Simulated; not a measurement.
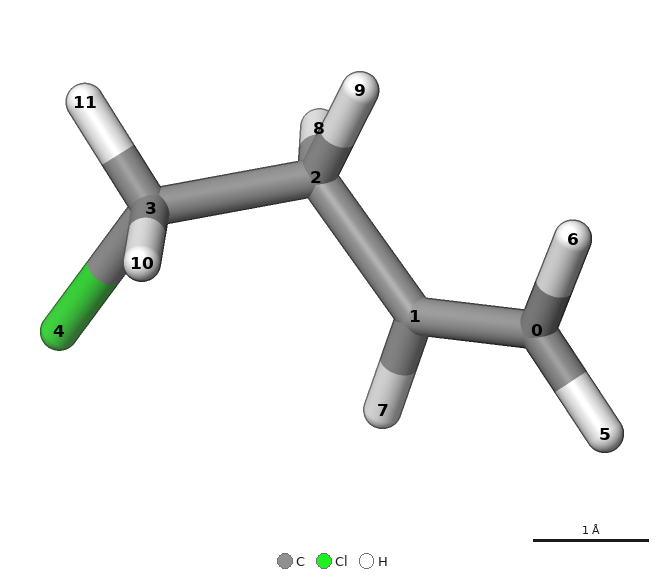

Starting geometry of the run. Atoms are numbered from 0, in the order of the input.

Input:

```yaml
crystal:
  periodic: [false, false, false]
  atoms:
    - {symbol: C, position_ang: [-0.872239, 1.500686, 1.017827]}
    - {symbol: C, position_ang: [-0.696019, 0.247599, 0.624768]}
    - {symbol: C, position_ang: [0.618950, -0.334868, 0.226677]}
    - {symbol: C, position_ang: [0.650428, -0.853427, -1.198189]}
    - {symbol: Cl, position_ang: [-0.455458, -2.237862, -1.434060]}
    - {symbol: H, position_ang: [-1.850682, 1.875009, 1.295183]}
    - {symbol: H, position_ang: [-0.042613, 2.198672, 1.081657]}
    - {symbol: H, position_ang: [-1.549731, -0.423461, 0.572942]}
    - {symbol: H, position_ang: [0.885096, -1.157569, 0.899747]}
    - {symbol: H, position_ang: [1.402725, 0.425202, 0.319345]}
    - {symbol: H, position_ang: [0.341612, -0.086098, -1.907485]}
    - {symbol: H, position_ang: [1.644931, -1.209083, -1.464411]}
basis:
  gaussian: {orbitals: def2-SVP}
hamiltonian: {xc: {name: r2SCAN}, dispersion: d3bj}
md: {timestep: 0.5 fs, n_steps: 50, ensemble: nvt_nose_hoover, temperature: 1500, initial_velocities: maxwell_boltzmann, seed: 769}
```

Command:

```sh
dft run in.yaml --threads 4 --pin off --events-out ev --progress --plain --max-ram 10444MiB
```

Output (its end):

```
mean field -16772.51461259 eV, -616.3785431938 hartree, gradient 2.7e-5 eV, S^2 0.000000; 1 other end points of the search recorded, 0 dependent functions left out
the calculation of the forces begins
reference -16772.51462200 eV, -616.3785435399 hartree; 24, 24 occupied and 85, 85 virtual orbitals, 1233 factors
md step    50: t =    25.00 fs  T =   595.6 K  F+E_penalty+E_count = -16772.58832355 eV  E_kin = 0.769873 eV  conserved = -16771.84553856 eV  (29 SCF iters)
Total energy: -16772.58833297 eV, -616.3812523680 hartree
Atom 0 at    -0.944128     1.474414     0.986971 Å, force     0.606549     7.910934     1.607206 eV/Å
Atom 1 at    -0.732054     0.258537     0.765054 Å, force    -0.208718    -8.820390    -1.673146 eV/Å
Atom 2 at     0.624115    -0.292246     0.179810 Å, force    -0.926544    -1.514261     1.899015 eV/Å
Atom 3 at     0.766132    -0.927941    -1.183487 Å, force    -1.390910     0.238558    -0.232466 eV/Å
Atom 4 at    -0.481000    -2.221494    -1.465078 Å, force     0.370005    -0.149882     0.062722 eV/Å
Atom 5 at    -1.582378     2.198977     1.608838 Å, force    -0.140568    -1.896195    -1.048681 eV/Å
Atom 6 at    -0.078257     2.084116     0.636935 Å, force    -0.245420     0.171777     0.245307 eV/Å
Atom 7 at    -1.512903    -0.610759     0.927200 Å, force     1.355534     1.608939     0.099073 eV/Å
Atom 8 at     1.105588    -1.053187     0.964493 Å, force    -1.087671     1.524988    -1.309918 eV/Å
Atom 9 at     1.266610     0.542784     0.100460 Å, force     1.296726     1.415100     0.304046 eV/Å
Atom 10 at     0.598982    -0.232352    -2.028251 Å, force     0.106469     0.044103     0.345675 eV/Å
Atom 11 at     1.777742    -1.319827    -1.242478 Å, force     0.264547    -0.533673    -0.298835 eV/Å
Dipole moment:     0.322686     0.310959     0.097453 e Å
```

The calculation finished and met its thresholds.

Run time: the run behind this (12 atoms in its input) took 1.7 min on 4 threads of Arm Neoverse V1. The host was shared, and the program was a development build.
